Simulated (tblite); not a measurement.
# Run report: C$_{4}$H$_{9}$N, molecular dynamics (part 1 of 2)

System: C$_{4}$H$_{9}$N.
Method: GFN2-xTB Langevin dynamics, gas phase (tblite 0.8.0).

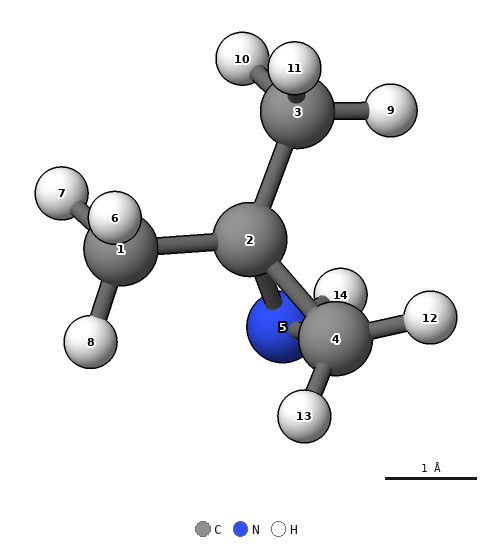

*The structure as given in the input (ball-and-stick view, seen at a tilt; atoms are numbered from 1 in the order of the input).*

Input file
```
{"job": {"dt": 1.5, "steps": 8000, "equilibration": 400, "friction": 0.005, "h_mass": 4.0, "temperature": 450, "xc": "GFN2-xTB", "basis": "xTB", "kind": "md"}, "charge": 0, "multiplicity": 1}
C      1.457461    -0.174344    -0.544787
C      0.015862     0.045740    -0.143596
C     -0.741269    -1.223132     0.184185
C     -0.351940     1.298198     0.557206
N     -0.655957     1.116362    -0.849041
H      2.026074    -0.574861     0.292399
H      1.513744    -0.877849    -1.372804
H      1.898910     0.766254    -0.859984
H     -1.768160    -1.003246     0.472247
H     -0.758588    -1.884828    -0.680889
H     -0.257363    -1.746619     1.006975
H     -1.155476     1.279793     1.285196
H      0.410734     2.038497     0.758058
H     -1.636743     0.938144    -1.041361
```

The first line tells a small driver script what to run in tblite; the rest is the geometry in Å.

Hardware: 1 CPU thread, shared host.

Command:
```bash
OMP_NUM_THREADS=1 python <driver script> task.json out
```

Log
```
t/fs     T/K   E - E0/eV
     0.0    333.1    -0.0000
   525.0    594.0     0.5998
  1050.0    553.6     0.6084
  1575.0    537.5     0.7277
  2100.0    644.6     0.7273
  2625.0    775.9     0.6237
  3150.0    538.5     1.0102
  3675.0    614.0     0.7614
  4200.0    637.8     0.5674
  4725.0    342.8     0.5400
  5250.0    548.8     0.7530
  5775.0    753.5     1.0036
  6300.0    365.2     0.8733
  6825.0    333.8     1.1470
  7350.0    468.7     0.8631
  7875.0    331.1     0.7183
  8400.0    614.9     0.9573
  8925.0    356.6     0.5376
  9450.0    251.1     0.4560
  9975.0    548.5     0.8747
 10500.0    531.7     0.6715
 11025.0    513.8     0.6633
 11550.0    667.9     0.7815
 12075.0    439.5     0.5301
 12600.0    436.1     0.5803
```

Trajectory as extended XYZ (Å, eV, eV/Å), 25 frames, from step=0 to step=8400
```
14
Properties=species:S:1:pos:R:3:forces:R:3 step=0 time_fs=0.0 energy=-436.64708 temperature=333.1
C     1.4575   -0.1743   -0.5448   -0.0020  -0.0010   0.0000
C     0.0159    0.0457   -0.1436    0.0010   0.0010   0.0020
C    -0.7413   -1.2231    0.1842    0.0010   0.0010  -0.0010
C    -0.3519    1.2982    0.5572    0.0000   0.0000   0.0010
N    -0.6560    1.1164   -0.8490    0.0020  -0.0020  -0.0020
H     2.0261   -0.5749    0.2924    0.0000   0.0010   0.0010
H     1.5137   -0.8778   -1.3728   -0.0010  -0.0020  -0.0030
H     1.8989    0.7663   -0.8600    0.0010  -0.0010   0.0010
H    -1.7682   -1.0032    0.4722    0.0010   0.0000   0.0000
H    -0.7586   -1.8848   -0.6809    0.0000   0.0000  -0.0020
H    -0.2574   -1.7466    1.0070    0.0000   0.0010   0.0000
H    -1.1555    1.2798    1.2852   -0.0020   0.0000   0.0020
H     0.4107    2.0385    0.7581    0.0000   0.0010  -0.0010
H    -1.6367    0.9381   -1.0414   -0.0010   0.0010   0.0010
14
Properties=species:S:1:pos:R:3:forces:R:3 step=350 time_fs=525.0 energy=-436.04731 temperature=594.0
C     1.3292   -0.8349   -0.2356   -0.4490   1.0220  -0.1730
C    -0.0517   -0.5307   -0.7888   -1.4080  -0.6130  -2.0400
C    -1.2135   -1.4481   -0.3784   -0.0290  -0.0510  -0.5830
C    -0.5413    0.8327   -1.0581    1.8650   0.4000   0.3490
N    -0.1246    0.0677   -2.1956    0.4250  -0.9020   1.0220
H     1.4037   -0.1647    0.6350    0.7780  -0.0930  -0.4680
H     1.4268   -1.8262    0.1325   -0.3220  -0.9340   0.2440
H     2.1016   -0.7446   -1.0153   -0.3370   0.5880   0.5410
H    -2.0983   -1.1481   -1.0278    0.7920  -0.4600   1.1980
H    -1.0151   -2.5292   -0.5842   -0.0710   0.8750   0.3850
H    -1.3734   -1.2509    0.7119   -0.2570  -0.4670  -1.0160
H    -1.5218    1.1429   -0.9264   -1.9290   0.0360   0.2210
H     0.1051    1.6173   -0.7061    0.5990   0.4720  -0.4300
H    -0.8693   -0.2645   -2.8297    0.3430   0.1280   0.7510
14
Properties=species:S:1:pos:R:3:forces:R:3 step=700 time_fs=1050.0 energy=-436.03868 temperature=553.6
C    -0.6754   -1.4655    0.2489    1.1530   0.0070   0.2840
C    -0.5009   -0.9484   -1.1559   -0.9910  -1.5440  -1.2210
C     0.3562   -1.7514   -2.1359    0.8810  -0.2040   0.8250
C    -1.5912   -0.1119   -1.7759   -0.4000  -0.6220   0.4200
N    -0.4523    0.4246   -1.1424    0.7230   3.2110   1.1330
H     0.3514   -1.2508    0.5802   -0.2150  -0.8370   0.7860
H    -1.2935   -0.8038    0.8376   -0.3700   0.0820  -0.1370
H    -0.9970   -2.5026    0.4065    0.3390   0.3800  -0.3580
H     0.7168   -1.0918   -2.9493   -0.3180  -0.6120   0.3700
H     1.2298   -2.1698   -1.5915   -0.1490   0.5740  -0.2390
H    -0.1260   -2.6575   -2.4866   -0.4380   0.2860  -0.3960
H    -1.5543   -0.1115   -2.8462   -0.6930   0.0180  -0.5170
H    -2.5570    0.0038   -1.2376    0.7340   0.0300  -0.6870
H     0.2121    1.0756   -1.5657   -0.2550  -0.7700  -0.2630
14
Properties=species:S:1:pos:R:3:forces:R:3 step=1050 time_fs=1575.0 energy=-435.91940 temperature=537.5
C    -1.3488   -2.1697   -0.3891   -0.4660   2.6750  -0.2140
C    -0.7297   -1.7721   -1.6791    2.9950   1.8620  -0.0860
C     0.8202   -1.6250   -1.6599   -0.8540   1.2400   0.9850
C    -1.3125   -2.0996   -2.9477    0.4650   0.4100  -2.3740
N    -1.3657   -0.6887   -2.4304    0.5970  -0.8360  -1.8640
H    -0.9058   -3.0291   -0.0289    1.0180  -1.4530   1.0480
H    -1.2736   -1.2637    0.2950   -0.2490  -1.4270  -0.5030
H    -2.3496   -2.3908   -0.6647   -1.1650   0.0060   0.4510
H     1.1757   -1.0905   -2.5429   -0.0490  -0.2750   0.0780
H     1.1945   -1.0548   -0.7586   -0.6160  -0.5820  -0.8500
H     1.1856   -2.6034   -1.6160    0.9920  -1.3010  -0.0260
H    -0.7765   -2.4264   -3.9192   -0.1330   1.0200   1.6840
H    -2.2374   -2.5827   -2.9913   -1.5010  -0.5210   0.3210
H    -0.6871   -0.1048   -3.0193   -1.0350  -0.8190   1.3500
14
Properties=species:S:1:pos:R:3:forces:R:3 step=1400 time_fs=2100.0 energy=-435.91979 temperature=644.6
C     0.1163   -2.8254   -1.4543    1.9540  -0.5390   0.0610
C    -0.3664   -1.4593   -1.7365   -1.7240   1.2760   0.1440
C     0.7068   -0.3986   -1.7430    1.3000  -1.3690  -0.1140
C    -1.6336   -1.2347   -2.5222   -0.5270  -3.0930   0.4420
N    -1.6309   -1.0809   -1.1281   -0.0450  -1.3630   1.3560
H     1.0491   -2.9935   -2.0983   -1.3750  -0.1650   0.5540
H     0.5298   -2.7799   -0.4162   -0.6620  -0.6760  -0.5800
H    -0.6624   -3.5826   -1.6382    0.6670   0.3440   0.3820
H     0.4619    0.5716   -1.4602   -1.0560   1.4390   0.7650
H     1.5976   -0.6774   -1.1629   -0.4540  -0.2290   0.2870
H     1.0931   -0.3035   -2.7158    0.4880   0.0720  -1.6810
H    -1.6782   -0.4383   -3.1473   -0.1800   2.2860  -1.8090
H    -2.3236   -2.1167   -2.8575    1.4470   1.2990   0.4070
H    -1.7630   -0.2318   -0.6216    0.1670   0.7170  -0.2150
14
Properties=species:S:1:pos:R:3:forces:R:3 step=1750 time_fs=2625.0 energy=-436.02341 temperature=775.9
C     0.0214   -1.8983   -2.2456    1.6820   0.2790  -1.2050
C    -0.5100   -1.3840   -0.9321    0.6100  -0.2420  -2.0090
C     0.6742   -0.8582   -0.1828   -0.3280   1.6800   1.1680
C    -1.9060   -0.8353   -0.7420    0.7010  -0.0740  -0.7880
N    -1.5147   -2.1870   -0.3604   -0.5810   0.0950   1.5780
H     0.9841   -2.4709   -2.1505   -0.6800   0.4710   0.6230
H    -0.5594   -2.5966   -2.8224   -0.8490   0.3750  -0.1050
H     0.3456   -1.0012   -2.8114   -0.5280  -0.5610  -0.2670
H     0.1513   -0.4640    0.7114    1.1380   0.2250   0.1660
H     1.4025   -1.6211    0.0982   -0.2730   0.0570  -0.0950
H     1.2380   -0.0086   -0.7060   -0.9990  -1.1910   0.6200
H    -2.1109    0.0113   -0.0713    0.3730  -0.6990   0.1190
H    -2.5770   -0.8032   -1.5976    0.1980  -0.1440   0.0230
H    -1.3372   -2.2742    0.6379   -0.4640  -0.2700   0.1720
14
Properties=species:S:1:pos:R:3:forces:R:3 step=2100 time_fs=3150.0 energy=-435.63685 temperature=538.5
C     0.8588   -1.8997   -2.5858    1.4870   2.5720   2.2180
C     0.3535   -1.3311   -1.2177   -1.0000   0.0950   1.2590
C     1.2352   -0.6025   -0.1647    0.6010  -0.4710   1.4790
C    -1.1753   -1.0199   -1.0618    3.1090   0.7770   1.7820
N    -0.5599   -2.2949   -0.6255   -0.7460   0.8070   0.6540
H     1.5108   -2.7095   -2.3480   -0.2720  -1.0650  -0.1180
H    -0.0056   -2.0294   -3.1539   -0.7660  -0.8150  -0.9320
H     1.5485   -1.1850   -3.0575   -0.4660   0.1950  -0.0750
H     0.6778   -0.0589    0.6530   -0.1550  -0.3480  -1.3160
H     1.8899   -1.2415    0.5343   -0.7540   0.0020  -1.5200
H     1.9253    0.1085   -0.5858    0.0510   0.2390  -0.4600
H    -1.4137   -0.1778   -0.2980    0.2770  -1.6000  -1.1780
H    -1.6599   -0.9014   -1.9857   -0.9190  -0.5450  -0.5880
H    -0.4317   -2.3729    0.4142   -0.4490   0.1570  -1.2040
14
Properties=species:S:1:pos:R:3:forces:R:3 step=2450 time_fs=3675.0 energy=-435.88570 temperature=614.0
C     2.4516   -2.2780    0.5128   -0.8030  -0.5200   0.8390
C     1.0039   -1.8513    0.3080   -1.6170  -0.9860   1.2680
C     0.5802   -0.8837   -0.7494    0.8330   1.6520   1.5490
C    -0.1419   -2.8311    0.6255    0.2780   1.8790  -0.1520
N     0.2862   -1.7772    1.5762   -1.0460   0.8940  -0.4030
H     3.1860   -1.5304    0.9230   -1.0560  -0.4460  -0.8730
H     2.3123   -3.0310    1.3298    0.7090   0.2790  -0.8260
H     2.7218   -2.7230   -0.4379    0.7570  -0.1060   0.2320
H    -0.5073   -0.9195   -0.8891    0.6320   0.3580  -0.2010
H     0.9504    0.0940   -0.3250   -0.8150  -0.3050  -0.7630
H     1.1563   -1.0526   -1.6142    0.1870  -0.2260  -1.2830
H    -1.1238   -2.5961    0.0976    1.3340  -0.8590   0.6040
H     0.0886   -3.8583    0.8746   -0.2790   0.2350   0.2110
H    -0.3496   -0.9076    1.6550    0.8850  -1.8500  -0.2040
14
Properties=species:S:1:pos:R:3:forces:R:3 step=2800 time_fs=4200.0 energy=-436.07963 temperature=637.8
C     2.4295   -2.8275    1.8505   -1.1060   0.1630  -0.6230
C     0.8778   -2.6878    1.8324    0.8940  -1.1010  -0.9930
C     0.2196   -3.5393    0.7437    0.7680  -0.1810  -0.5150
C     0.2374   -2.5203    3.1457   -0.2030  -2.3240   1.5750
N     0.3140   -1.4279    2.2807    0.8970   0.9170  -0.3610
H     2.7661   -3.4509    2.6458   -0.0180  -0.4280   0.6810
H     2.9135   -3.1982    0.9520   -0.5900  -0.1160  -0.3350
H     2.7920   -1.8529    1.9877    0.6860   1.3370   0.4170
H    -0.8026   -3.7028    0.9023   -1.6620   0.0850   0.6040
H     0.2734   -3.2015   -0.2986    0.4250   0.6730   0.3810
H     0.6300   -4.5439    0.6852    0.4730  -0.0820   0.4240
H    -0.7065   -3.0355    3.2957   -0.3670   0.0480  -0.0600
H     0.7917   -2.5868    4.0736    0.4520   0.4150  -0.1070
H    -0.6233   -1.2620    1.9998   -0.6480   0.5950  -1.0860
14
Properties=species:S:1:pos:R:3:forces:R:3 step=3150 time_fs=4725.0 energy=-436.10706 temperature=342.8
C     2.2704   -1.6747    1.8039   -1.1380  -0.3090   0.0890
C     0.9319   -1.5529    2.5991    1.3480  -0.1780   0.0640
C    -0.1101   -2.5730    2.1918    1.1480  -1.3420  -1.1300
C     1.0756   -1.0858    4.0077   -0.8080  -1.5120   2.0420
N     0.5162   -0.2275    3.0660    0.5130   1.0740  -2.9540
H     2.7855   -2.5625    2.1196   -0.0410  -0.7580   0.1790
H     2.1382   -1.7542    0.7177   -0.2150   0.2580   0.3790
H     2.9579   -0.9027    2.0440    0.1720   1.0580   0.0270
H    -0.9065   -2.5916    2.8891   -0.7880  -0.0870   0.4910
H    -0.4510   -2.3327    1.1921   -0.4430   0.4250  -0.1200
H     0.2554   -3.6567    2.0100   -0.0490   1.6310   0.8910
H     0.3072   -1.3981    4.7647    1.0920  -0.4100  -0.2680
H     2.0812   -0.8859    4.4216   -0.7750   0.1870  -0.3170
H    -0.4833   -0.0942    2.9764   -0.0150  -0.0360   0.6280
14
Properties=species:S:1:pos:R:3:forces:R:3 step=3500 time_fs=5250.0 energy=-435.89412 temperature=548.8
C     2.0402   -1.9960    2.1408   -3.8100  -0.6610   0.1410
C     0.7071   -1.2426    2.2942   -0.8290  -2.5560   0.5500
C    -0.5807   -2.1943    2.4789    2.1540  -0.2720  -0.8380
C     0.6530    0.0478    2.9670   -1.2840   1.0030   1.1830
N     0.4831   -0.1114    1.5257   -0.5550   2.3320  -0.6190
H     2.0316   -2.6326    2.9866    0.9090  -0.3990   1.0160
H     1.7833   -2.6285    1.3320    0.6370  -0.7330  -1.2620
H     2.8313   -1.3716    1.9706    1.7580   1.1960  -0.1590
H    -1.4964   -1.6823    2.2155    0.0570   0.0900  -0.1380
H    -0.4719   -3.1464    1.8492   -0.1470   1.4170   0.8870
H    -0.5972   -2.4385    3.5186   -0.2260  -0.4760   0.5540
H    -0.2695    0.1814    3.5975    0.6990   0.1580  -0.6460
H     1.4491    0.6992    3.3438    0.0470  -0.7600  -0.4280
H    -0.4949    0.0816    1.2685    0.5910  -0.3400  -0.2430
14
Properties=species:S:1:pos:R:3:forces:R:3 step=3850 time_fs=5775.0 energy=-435.64351 temperature=753.5
C     1.4116   -2.4262    1.9071    0.3970   0.3700   0.6820
C     0.3969   -1.8321    0.9368    2.2530  -2.8880  -0.1270
C    -0.2525   -2.9117    0.0732   -1.1260  -0.9520   2.9470
C    -0.3505   -0.7364    1.4331   -0.9840   2.6280   0.9500
N     0.6571   -0.4969    0.4290    0.0970  -0.8670  -0.4260
H     0.9341   -3.2579    2.5901    0.8540   2.1300  -0.9290
H     2.3043   -2.8818    1.4663   -0.4300  -0.0560  -0.3520
H     1.7900   -1.4594    2.3345   -0.1830  -1.4170   0.8260
H     0.1547   -3.2093   -0.8542    0.2760   0.5640  -0.9330
H    -0.2212   -3.8798    0.6934   -0.0020   1.1530  -0.7050
H    -1.3000   -2.6197    0.1328   -0.2010  -0.3680  -1.1380
H    -1.3828   -0.6374    1.2253   -1.0880   0.0470  -0.6170
H    -0.1312   -0.1122    2.3042    0.2190  -0.8220   0.3010
H     0.2909   -0.4772   -0.5079   -0.0830   0.4780  -0.4800
14
Properties=species:S:1:pos:R:3:forces:R:3 step=4200 time_fs=6300.0 energy=-435.77379 temperature=365.2
C     1.3774   -3.1091    0.5722    1.7120   0.8760  -2.1150
C     0.3109   -3.1520   -0.5034    0.8910   1.6180   0.9630
C     0.6265   -3.6736   -1.8718    1.3850  -0.4370   0.2090
C    -1.0417   -3.1545   -0.0465   -2.3590  -0.8480   2.5740
N    -0.5105   -1.8734   -0.2889    0.7000  -0.0670  -3.1610
H     0.8593   -2.9374    1.4311   -1.0400  -0.1540   2.6190
H     1.9985   -3.9729    0.5409    0.2380  -0.7870   0.3070
H     2.0799   -2.2283    0.5345   -0.6450  -0.6360  -0.6660
H     1.0163   -4.7306   -1.9186   -0.8060   0.7660   0.5370
H    -0.2365   -3.5875   -2.5143    0.1620   0.1740  -0.3450
H     1.5158   -3.1069   -2.1558   -0.3470   0.2530  -0.7880
H    -1.7860   -3.7314   -0.5697   -0.3990   0.4080  -0.6990
H    -1.2969   -3.1326    1.0287    0.2650  -0.8620  -0.1640
H    -0.8003   -1.4337   -1.1897    0.2430  -0.3030   0.7280
```

Run time: the tblite run behind this (14 atoms in its input) needed 34 s of wall time on one thread of Intel Xeon at 2.6 GHz, with a peak memory of 0.32 GiB. The machine was shared with other jobs, which can slow a run.
